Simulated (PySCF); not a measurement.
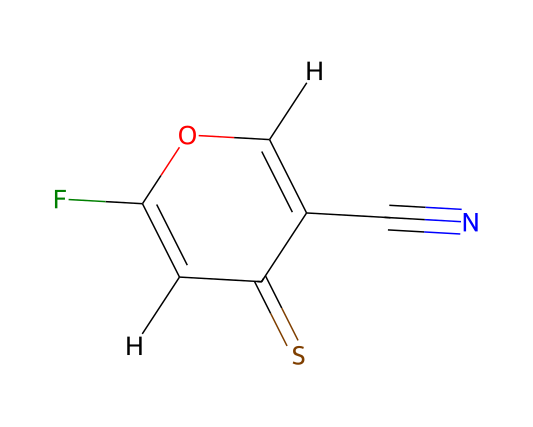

The geometry was computed by an optimisation with PBE0-D3(BJ)/def2-SVP. No frequency run is at hand to confirm it as a minimum. Program: PySCF 2.14.0.

Compare dipole (D), HOMO energy (eV) at these levels: PBE0/pcSseg-1 in benzene (IEF-PCM); PBE0/pcSseg-1 in chloroform (IEF-PCM); ωB97X-D/def2-SVPD; ωB97X-D/def2-SVPD in benzene (IEF-PCM); ωB97X-D/def2-SVPD in chloroform (IEF-PCM).

```json
{"level": "PBE0/pcSseg-1 in benzene (IEF-PCM)", "dipole (D)": "6.50", "HOMO energy (eV)": "−6.77"}
{"level": "PBE0/pcSseg-1 in chloroform (IEF-PCM)", "dipole (D)": "7.27", "HOMO energy (eV)": "−6.80"}
{"level": "ωB97X-D/def2-SVPD", "dipole (D)": "5.52", "HOMO energy (eV)": "−8.64"}
{"level": "ωB97X-D/def2-SVPD in benzene (IEF-PCM)", "dipole (D)": "6.76", "HOMO energy (eV)": "−8.65"}
{"level": "ωB97X-D/def2-SVPD in chloroform (IEF-PCM)", "dipole (D)": "7.60", "HOMO energy (eV)": "−8.68"}
```

Wall times with 12 atoms in the input: PBE0/pcSseg-1 NMR shielding (2 runs), 20 to 25 s each; TDDFT wB97X-D/def2-SVPD (3 runs), 42 to 50 s each. They ran on one thread of Arm Neoverse V2. This isn't a like-for-like benchmark. The hosts were shared, so the times are rough.
